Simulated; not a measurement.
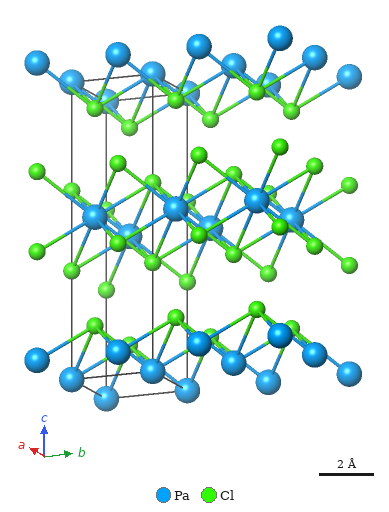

Solid PaCl2 (built on the MoSi2 type) (coarse preliminary run), before the relaxation. A ball-and-stick model of the conventional cell (2 times the calculation's cell), repeated 2 × 3 × 1 with one cell outlined, seen from a free direction. Lengths and directions refer to the drawn axes.

Case: volume 21.120 Å^3/atom.

These are results of DFT LDA, scalar-relativistic, plane waves, PAW, not measurements.

Input
```yaml
crystal:
  lattice:
    - [-1.6581347393, 1.6581347393, 5.7613692293]
    - [1.6581347393, -1.6581347393, 5.7613692293]
    - [1.6581347393, 1.6581347393, -5.7613692293]
  atoms:
    - { symbol: Pa, position: [0.0, 0.0, 0.0], spin: 1.27 }
    - { symbol: Cl, position: [0.3654025122, 0.3654025122, 0.0] }
    - { symbol: Cl, position: [0.6345974878, 0.6345974878, 0.0] }
basis:
  ecutwfc: 420
  ecutrho_ratio: 4
kpoints:
  mp_grid: { grid: [8, 8, 8] }
hamiltonian:
  xc: lda
scf:
  occupations: { method: gaussian, width: 0.05 }
output:
  forces: true
  stress: true
  eigenvalues: true
  populations: true
magnetization:
  spin_polarized: true
relax:
  f_tol: 0.04
  max_steps: 40
  cell: { stress_tol: 0.4, fix: [volume] }
```

Q: Predict the outcome.

A: The energy falls by 29.1 meV per cell of the calculation in 2 accepted moves (3 points after the start). The largest force component goes from 0.33 to 0.017 eV/Å. Pressure: 2.72 GPa at the start and −0.51 GPa at the end. At 1 point the geometry stayed and the basis and grid were re-selected for the new cell (energy shift of less than 0.05 meV per cell of the calculation at most each time). The largest moves relative to the cell, 0.061 Å, are those of Cl2 and Cl3. Cl2 goes along −c. Pa stays in place. The drawn cell changes at constant volume: a = b 3.316 → 3.364 Å (+1.5 %), c 11.523 → 11.195 Å (−2.8 %). Near-neighbour distances that change, for instance: Pa1–Pa1 3.316 → 3.364 Å, Pa1–Cl2 2.811 → 2.849 Å. The space group stays I4/mmm (No. 139).

The structure at the end:

```
CELL_PARAMETERS angstrom
-1.68223 1.68223 5.59748
1.68223 -1.68223 5.59748
1.68223 1.68223 -5.59748
ATOMIC_POSITIONS crystal
Pa 0.00000 0.00000 0.00000
Cl 0.35995 0.35995 0.00000
Cl 0.64005 0.64005 0.00000
```

After the run, drawn alike:

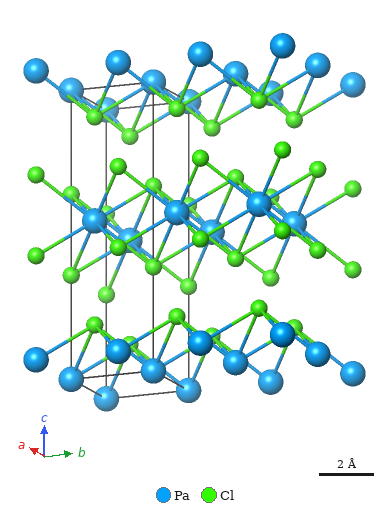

The LDA fixed-volume relaxation behind this (3 atoms in its input) took 23 s of wall time on 4 threads (processor not recorded). The program was a development build.
